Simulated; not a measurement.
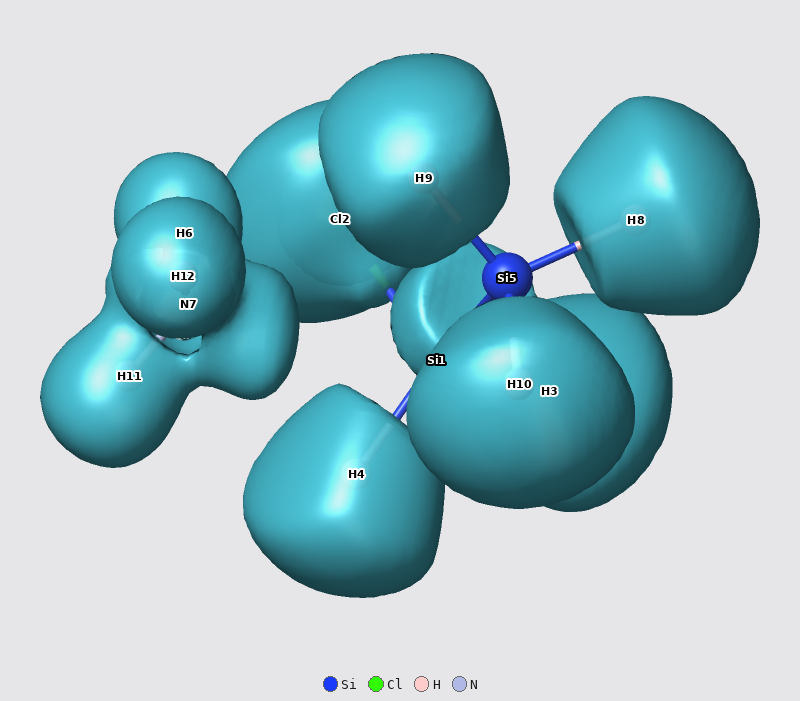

The picture shows: ClH$_{5}$Si$_{2}$···NH$_{3}$. Isosurface of the ELF at 0.75 (cyan), seen from one side. Core shells and regions of very low density are left out.

Not at a stationary point (largest force 0.8 eV/Å).

These are results of RKS PBE0-D4/6-31G, not measurements.

```xyz
12

Si   -1.1433   -0.7257    0.5478
Cl   -0.6285   -2.3010   -0.8293
H    -1.9414   -1.4436    1.6052
H    -2.0460    0.2482   -0.1305
Si    0.7672    0.2033    1.5360
H     0.4932   -0.2774   -2.0829
N     0.2846    0.6847   -1.8404
H     1.1428   -0.5696    2.7674
H     1.9622    0.2006    0.6375
H     0.4509    1.6157    1.9541
H    -0.4440    1.0956   -2.4025
H     1.1023    1.2693   -1.7625
```

What do the ELF domains correspond to?

The ELF exceeds this value in one region between bonded Si–Si atoms (shared pairs), five regions around hydrogen nuclei, one region on Cl in which the atom's valence shell and bonds are merged and one joined region spread over several atoms (H, N), in which their bonds and any lone pairs are merged.

Values along some short contacts:
Si1···N7 (3.12 Å): the ELF dips to about 0.05 between them. Si–Cl (2.15 Å): the ELF peaks at about 0.85 between the atoms (a shared but strongly polarised pair).

Run time: the PBE0-D4/6-31G relaxation behind this (12 atoms in its input) took 3.1 min on one thread (processor not recorded). The command was `dft run input.yaml --threads 1 --pin off --max-ram 2048MiB --backend cpu --events-out ev --progress --plain --runs-dir out`. The program was a development build.
